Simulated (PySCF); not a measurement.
```yaml
atoms:
  - { symbol: C, position_ang: [-2.1242, 1.7908, -2.5500] }
  - { symbol: C, position_ang: [-1.8314, 1.0459, -1.6608] }
  - { symbol: C, position_ang: [-1.4379, 0.1677, -0.5792] }
  - { symbol: C, position_ang: [0.0075, 0.4475, -0.1424] }
  - { symbol: C, position_ang: [0.4283, -0.4408, 0.9448] }
  - { symbol: C, position_ang: [0.1478, -1.4256, 1.7900] }
  - { symbol: C, position_ang: [1.4797, -0.8563, 1.8550] }
  - { symbol: C, position_ang: [2.6914, -0.7791, 2.3484] }
  - { symbol: H, position_ang: [-2.3977, 2.4355, -3.3305] }
  - { symbol: H, position_ang: [-1.5285, -0.8719, -0.9072] }
  - { symbol: H, position_ang: [-2.1127, 0.3170, 0.2687] }
  - { symbol: H, position_ang: [0.6888, 0.3199, -0.9906] }
  - { symbol: H, position_ang: [0.1035, 1.4871, 0.1888] }
  - { symbol: H, position_ang: [-0.5459, -2.1375, 2.1675] }
  - { symbol: H, position_ang: [3.4058, -0.0639, 1.9773] }
  - { symbol: H, position_ang: [3.0181, -1.4273, 3.1436] }
```

Geometry: GFN2-xTB.

Level of theory: PBE0/pcSseg-1, SCF density, gas phase, non-relativistic (PySCF).

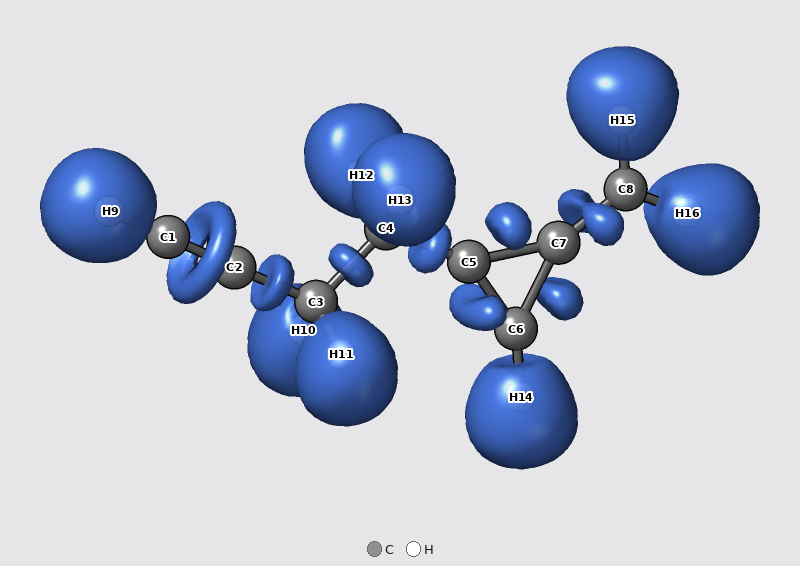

C8H8 (SMILES C#CCCC1=CC1=C). Isosurface of the ELF at 0.85 (blue), seen at a tilt. Only the valence region is drawn (cores and ρ < 0.01 e/Å³ removed).

Where are the electrons localised?

Answer. The surface consists of eight regions between bonded C–C atoms (shared pairs) and eight regions around hydrogen nuclei.

Values along some short contacts:
C–C (1.20 Å): the ELF peaks at about 0.85 between the atoms; a multiple bond. C–H (1.05 Å): the ELF climbs to about 1 towards the hydrogen, as it does in any bond to H (an ordinary covalent bond to hydrogen).

Run time: the PBE0/pcSseg-1 NMR shielding run behind this (16 atoms in its input) took 32 s (wall time) on one thread of Arm Neoverse V1, with a peak memory of 0.84 GiB. The host was shared, so the time is rough.
